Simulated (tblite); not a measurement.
**C3H6O3: geometry relaxation**

- system: C3H6O3, SMILES COC(=O)OC
- method: GFN2-xTB geometry optimisation, gas phase (tblite 0.8.0)

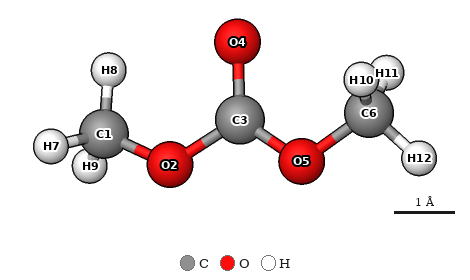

Figure 1. The structure as given in the input (ball-and-stick view, seen at a tilt; atoms are numbered from 1 in the order of the input). Bond lengths as drawn: C–H 1.08 to 1.15 Å and C–O 1.31 to 1.43 Å.

Input
```
{"job": {"xc": "GFN2-xTB", "basis": "xTB", "kind": "relax"}, "charge": 0, "multiplicity": 1}
C     -2.406100     0.011800    -0.073000
O     -1.223300    -0.083000     0.576400
C      0.062200    -0.002100    -0.043500
O      0.088500     0.259100    -1.330100
O      1.152600    -0.139400     0.776900
C      2.403000    -0.028300     0.100900
H     -2.971700     0.897800     0.389800
H     -2.291900     0.156300    -1.140300
H     -3.049600    -0.892900     0.107700
H      2.697000     0.991600    -0.107100
H      2.420800    -0.652600    -0.827000
H      3.123500    -0.521000     0.818700
```

The first line tells a small driver script what to run in tblite; the rest is the geometry in Å.

Command:
```bash
OMP_NUM_THREADS=1 python <driver script> task.json out
```

What the program printed
```
step      E/eV     max force
  0    -589.44659    6.618
  1    -590.16035    5.270
  2    -590.31466    1.910
  3    -590.36402    0.706
  4    -590.40460    0.880
  5    -590.42606    0.811
  6    -590.45218    0.328
  7    -590.46636    0.302
  8    -590.48099    0.366
  9    -590.48747    0.259
 10    -590.49023    0.114
 11    -590.49115    0.067
 12    -590.49162    0.056
 13    -590.49197    0.053
 14    -590.49231    0.059
 15    -590.49262    0.075
 16    -590.49288    0.061
 17    -590.49312    0.050
 18    -590.49344    0.064
 19    -590.49384    0.075
 20    -590.49421    0.058
 21    -590.49447    0.045
 22    -590.49462    0.032
 23    -590.49475    0.037
 24    -590.49485    0.034
 25    -590.49491    0.022
 26    -590.49495    0.022
 27    -590.49499    0.026
 28    -590.49504    0.026
 29    -590.49509    0.022
 30    -590.49512    0.013
 31    -590.49513    0.009
 32    -590.49514    0.006
 33    -590.49514    0.007
 34    -590.49514    0.010
 35    -590.49515    0.014
 36    -590.49516    0.014
 37    -590.49517    0.011
 38    -590.49519    0.011
 39    -590.49520    0.013
 40    -590.49522    0.017
 41    -590.49524    0.019
 42    -590.49526    0.012
 43    -590.49527    0.007
 44    -590.49528    0.005
 45    -590.49528    0.006
 46    -590.49529    0.007
 47    -590.49530    0.009
 48    -590.49531    0.012
 49    -590.49533    0.015
 50    -590.49535    0.019
 51    -590.49538    0.019
 52    -590.49541    0.014
 53    -590.49544    0.010
 54    -590.49544    0.006
 55    -590.49545    0.006
 56    -590.49545    0.007
 57    -590.49546    0.009
 58    -590.49547    0.012
 59    -590.49549    0.014
 60    -590.49552    0.014
 61    -590.49555    0.019
 62    -590.49560    0.026
 63    -590.49570    0.035
 64    -590.49585    0.046
 65    -590.49603    0.041
 66    -590.49610    0.079
 67    -590.49611    0.042
 68    -590.49629    0.017
 69    -590.49632    0.024
 70    -590.49636    0.027
 71    -590.49638    0.024
 72    -590.49639    0.008
 73    -590.49640    0.007
 74    -590.49641    0.012
 75    -590.49642    0.009
 76    -590.49643    0.006
 77    -590.49643    0.004
```

Trajectory as extended XYZ (Å, eV, eV/Å), 12 frames, from step=0 to step=77
```
12
Properties=species:S:1:pos:R:3:forces:R:3 step=0 energy=-589.44659
C    -2.4061    0.0118   -0.0730   -2.3370   0.7270  -0.1970
O    -1.2233   -0.0830    0.5764    4.8740  -0.5340   1.0960
C     0.0622   -0.0021   -0.0435   -1.7470   1.4130  -4.7920
O     0.0885    0.2591   -1.3301    0.3950  -1.4590   6.4430
O     1.1526   -0.1394    0.7769   -2.3130   0.3650  -1.7790
C     2.4030   -0.0283    0.1009    0.6810  -1.7330   0.4880
H    -2.9717    0.8978    0.3898    0.6070  -0.9220  -0.7200
H    -2.2919    0.1563   -1.1403    0.0320   0.1240  -0.2910
H    -3.0496   -0.8929    0.1077    0.7090   0.5180  -0.0940
H     2.6970    0.9916   -0.1071   -0.1530   0.1620  -0.0260
H     2.4208   -0.6526   -0.8270   -0.1930   0.6510   0.4990
H     3.1235   -0.5210    0.8187   -0.5540   0.6880  -0.6270
12
Properties=species:S:1:pos:R:3:forces:R:3 step=7 energy=-590.46636
C    -2.3578    0.0240   -0.0556   -0.1800   0.0220  -0.0470
O    -1.1089   -0.1146    0.6106    0.0470   0.1190  -0.1690
C     0.0077    0.0304   -0.1080    0.1170  -0.1060  -0.0990
O     0.0825    0.2378   -1.2869   -0.1390   0.0150   0.1500
O     1.0531   -0.1287    0.7113    0.0850  -0.0310  -0.0480
C     2.3455   -0.0696    0.1151    0.1230   0.0700  -0.0620
H    -2.9030    0.8681    0.3591    0.0920   0.1960   0.1490
H    -2.2551    0.1722   -1.1291    0.2960  -0.0140  -0.0580
H    -2.9466   -0.8697    0.1233    0.0200  -0.2520   0.0610
H     2.6440    0.9572   -0.0912   -0.1560   0.1960  -0.0110
H     2.3891   -0.6225   -0.8237   -0.1650  -0.0840   0.0000
H     3.0543   -0.4873    0.8245   -0.1400  -0.1290   0.1360
12
Properties=species:S:1:pos:R:3:forces:R:3 step=14 energy=-590.49231
C    -2.3512    0.0249   -0.0554   -0.0010   0.0060   0.0000
O    -1.1017   -0.1046    0.6107    0.0210   0.0150  -0.0180
C     0.0071    0.0258   -0.1172    0.0350  -0.0250   0.0030
O     0.0692    0.2384   -1.2947   -0.0410  -0.0050   0.0420
O     1.0478   -0.1381    0.7003    0.0110  -0.0020   0.0390
C     2.3391   -0.0640    0.1103   -0.0170  -0.0090  -0.0050
H    -2.8747    0.8811    0.3702   -0.0200   0.0120  -0.0130
H    -2.2027    0.1696   -1.1266    0.0350  -0.0020   0.0060
H    -2.9214   -0.8855    0.1280   -0.0140  -0.0030  -0.0150
H     2.6094    0.9752   -0.0910   -0.0220  -0.0170   0.0010
H     2.3634   -0.6276   -0.8237    0.0090   0.0090  -0.0200
H     3.0205   -0.4979    0.8387    0.0040   0.0200  -0.0200
12
Properties=species:S:1:pos:R:3:forces:R:3 step=21 energy=-590.49447
C    -2.3466    0.0288   -0.0563    0.0030  -0.0020  -0.0020
O    -1.1053   -0.0991    0.6280    0.0030  -0.0040  -0.0070
C     0.0054    0.0175   -0.1004   -0.0020  -0.0010   0.0230
O     0.0616    0.2291   -1.2782    0.0040  -0.0050  -0.0130
O     1.0506   -0.1510    0.7091   -0.0080  -0.0380   0.0220
C     2.3349   -0.0663    0.1046   -0.0080   0.0190   0.0080
H    -2.8807    0.8857    0.3560    0.0200  -0.0040  -0.0170
H    -2.1692    0.1697   -1.1240   -0.0230   0.0130   0.0050
H    -2.9231   -0.8809    0.1141    0.0180   0.0050  -0.0010
H     2.5875    0.9762   -0.0949    0.0120   0.0310  -0.0150
H     2.3597   -0.6225   -0.8343   -0.0190  -0.0090   0.0190
H     3.0299   -0.4899    0.8257   -0.0010  -0.0050  -0.0210
12
Properties=species:S:1:pos:R:3:forces:R:3 step=28 energy=-590.49504
C    -2.3442    0.0301   -0.0581   -0.0040   0.0010  -0.0010
O    -1.1060   -0.0992    0.6316   -0.0050  -0.0090  -0.0060
C     0.0064    0.0123   -0.0939   -0.0080   0.0150   0.0140
O     0.0638    0.2252   -1.2715    0.0150  -0.0050  -0.0210
O     1.0515   -0.1597    0.7152   -0.0080  -0.0020   0.0090
C     2.3320   -0.0641    0.1043    0.0040  -0.0060   0.0020
H    -2.8781    0.8885    0.3506    0.0080  -0.0080   0.0040
H    -2.1661    0.1730   -1.1253    0.0000  -0.0020   0.0060
H    -2.9202   -0.8801    0.1103    0.0020   0.0120  -0.0010
H     2.5794    0.9797   -0.0981   -0.0080   0.0090  -0.0020
H     2.3519   -0.6219   -0.8332   -0.0050  -0.0050  -0.0120
H     3.0345   -0.4867    0.8176    0.0090   0.0010   0.0080
12
Properties=species:S:1:pos:R:3:forces:R:3 step=35 energy=-590.49515
C    -2.3438    0.0305   -0.0588    0.0010   0.0010   0.0010
O    -1.1058   -0.1019    0.6303   -0.0020  -0.0020   0.0060
C     0.0075    0.0118   -0.0929   -0.0060  -0.0130   0.0010
O     0.0677    0.2231   -1.2709    0.0020   0.0050  -0.0050
O     1.0515   -0.1612    0.7177   -0.0020   0.0040  -0.0030
C     2.3311   -0.0641    0.1046    0.0010   0.0000   0.0000
H    -2.8758    0.8889    0.3519    0.0050   0.0010   0.0010
H    -2.1656    0.1742   -1.1257   -0.0020   0.0000   0.0000
H    -2.9217   -0.8783    0.1094    0.0000   0.0030  -0.0040
H     2.5744    0.9806   -0.0995   -0.0010   0.0010  -0.0010
H     2.3488   -0.6221   -0.8332    0.0030  -0.0020   0.0010
H     3.0365   -0.4843    0.8167    0.0010   0.0030   0.0010
12
Properties=species:S:1:pos:R:3:forces:R:3 step=42 energy=-590.49526
C    -2.3434    0.0314   -0.0585    0.0000  -0.0010  -0.0020
O    -1.1064   -0.1155    0.6291    0.0030   0.0020   0.0000
C     0.0068    0.0046   -0.0932    0.0060   0.0100  -0.0030
O     0.0675    0.2207   -1.2704   -0.0050  -0.0030   0.0050
O     1.0514   -0.1639    0.7176    0.0060  -0.0060  -0.0050
C     2.3308   -0.0622    0.1045    0.0000  -0.0010   0.0000
H    -2.8672    0.8926    0.3568   -0.0010   0.0030   0.0030
H    -2.1644    0.1790   -1.1246   -0.0010   0.0030  -0.0070
H    -2.9293   -0.8728    0.1042   -0.0040  -0.0050   0.0030
H     2.5684    0.9830   -0.1053   -0.0060  -0.0080   0.0010
H     2.3523   -0.6254   -0.8303    0.0040   0.0020   0.0060
H     3.0382   -0.4743    0.8196   -0.0010   0.0040  -0.0020
12
Properties=species:S:1:pos:R:3:forces:R:3 step=49 energy=-590.49533
C    -2.3433    0.0319   -0.0590   -0.0020   0.0070   0.0060
O    -1.1064   -0.1204    0.6280    0.0010  -0.0060  -0.0060
C     0.0068    0.0016   -0.0938    0.0030   0.0010  -0.0030
O     0.0668    0.2216   -1.2703    0.0060   0.0030   0.0030
O     1.0514   -0.1709    0.7162    0.0000  -0.0060   0.0000
C     2.3309   -0.0624    0.1048   -0.0010   0.0010  -0.0020
H    -2.8621    0.8940    0.3601   -0.0120   0.0080  -0.0020
H    -2.1653    0.1829   -1.1252    0.0000  -0.0070   0.0090
H    -2.9334   -0.8699    0.1032    0.0080   0.0000  -0.0050
H     2.5601    0.9835   -0.1092    0.0010   0.0020  -0.0010
H     2.3587   -0.6289   -0.8275    0.0010  -0.0040  -0.0010
H     3.0407   -0.4658    0.8223   -0.0040   0.0030   0.0020
12
Properties=species:S:1:pos:R:3:forces:R:3 step=56 energy=-590.49545
C    -2.3437    0.0345   -0.0578    0.0000  -0.0010  -0.0010
O    -1.1061   -0.1293    0.6252   -0.0010   0.0010  -0.0030
C     0.0072   -0.0040   -0.0962   -0.0010   0.0010   0.0010
O     0.0683    0.2270   -1.2704   -0.0010   0.0060   0.0040
O     1.0512   -0.1871    0.7124   -0.0030   0.0010   0.0040
C     2.3309   -0.0632    0.1046    0.0000  -0.0010   0.0000
H    -2.8580    0.8981    0.3651    0.0030  -0.0030  -0.0010
H    -2.1671    0.1880   -1.1238    0.0010  -0.0010   0.0030
H    -2.9378   -0.8651    0.1016    0.0010   0.0010  -0.0010
H     2.5442    0.9844   -0.1172    0.0020   0.0020  -0.0050
H     2.3722   -0.6373   -0.8226   -0.0010  -0.0040  -0.0020
H     3.0435   -0.4490    0.8287    0.0010  -0.0010   0.0030
12
Properties=species:S:1:pos:R:3:forces:R:3 step=63 energy=-590.49570
C    -2.3436    0.0332   -0.0579    0.0020  -0.0030  -0.0030
O    -1.1069   -0.1513    0.6205    0.0040  -0.0120   0.0220
C     0.0077   -0.0016   -0.0938   -0.0030   0.0100  -0.0030
O     0.0710    0.2690   -1.2593   -0.0020   0.0040  -0.0090
O     1.0512   -0.2094    0.7095    0.0100   0.0130  -0.0230
C     2.3301   -0.0684    0.1023    0.0050   0.0000   0.0050
H    -2.8469    0.8995    0.3718   -0.0070   0.0040   0.0040
H    -2.1680    0.1925   -1.1224    0.0080   0.0090  -0.0230
H    -2.9469   -0.8608    0.0949   -0.0060  -0.0060   0.0110
H     2.5199    0.9773   -0.1517   -0.0160  -0.0240   0.0160
H     2.3920   -0.6677   -0.8088   -0.0040   0.0020   0.0350
H     3.0450   -0.4151    0.8444    0.0080   0.0040  -0.0290
12
Properties=species:S:1:pos:R:3:forces:R:3 step=70 energy=-590.49636
C    -2.3423    0.0295   -0.0598    0.0010   0.0010   0.0020
O    -1.1077   -0.1959    0.6115    0.0010   0.0030  -0.0210
C     0.0081    0.0075   -0.0885   -0.0010   0.0000  -0.0060
O     0.0729    0.3553   -1.2336   -0.0040  -0.0070   0.0260
O     1.0514   -0.2476    0.7017   -0.0040   0.0040  -0.0070
C     2.3288   -0.0794    0.0992    0.0030   0.0010  -0.0010
H    -2.8269    0.9006    0.3828    0.0020   0.0000   0.0020
H    -2.1665    0.2021   -1.1229    0.0050  -0.0010   0.0010
H    -2.9642   -0.8534    0.0839    0.0050   0.0010   0.0030
H     2.4687    0.9569   -0.2157    0.0010  -0.0150   0.0030
H     2.4285   -0.7298   -0.7723    0.0030   0.0080   0.0100
H     3.0539   -0.3484    0.8633   -0.0110   0.0050  -0.0130
12
Properties=species:S:1:pos:R:3:forces:R:3 step=77 energy=-590.49643
C    -2.3422    0.0290   -0.0603    0.0010   0.0000   0.0010
O    -1.1082   -0.2151    0.6048    0.0000  -0.0010   0.0000
C     0.0078    0.0078   -0.0884    0.0010   0.0010   0.0000
O     0.0728    0.3847   -1.2240   -0.0010   0.0000   0.0010
O     1.0508   -0.2643    0.6962    0.0020   0.0010  -0.0020
C     2.3282   -0.0830    0.0981    0.0020   0.0010   0.0000
H    -2.8163    0.9021    0.3902    0.0000  -0.0020  -0.0020
H    -2.1677    0.2073   -1.1227   -0.0010   0.0000   0.0010
H    -2.9716   -0.8488    0.0806    0.0000   0.0030  -0.0010
H     2.4498    0.9479   -0.2400   -0.0040   0.0000   0.0000
H     2.4478   -0.7510   -0.7571    0.0000   0.0010   0.0020
H     3.0536   -0.3193    0.8720   -0.0020  -0.0030   0.0000
```

Results in brief

- outcome: converged
- total energy: −590.4964 eV
- hardware: 1 CPU thread, shared host
- peak memory: 0.18 GiB

Cost: the GFN2-xTB geometry optimisation behind this (12 atoms in its input) took 0.47 s on one thread of Arm Neoverse N1. The machine was shared with other jobs.
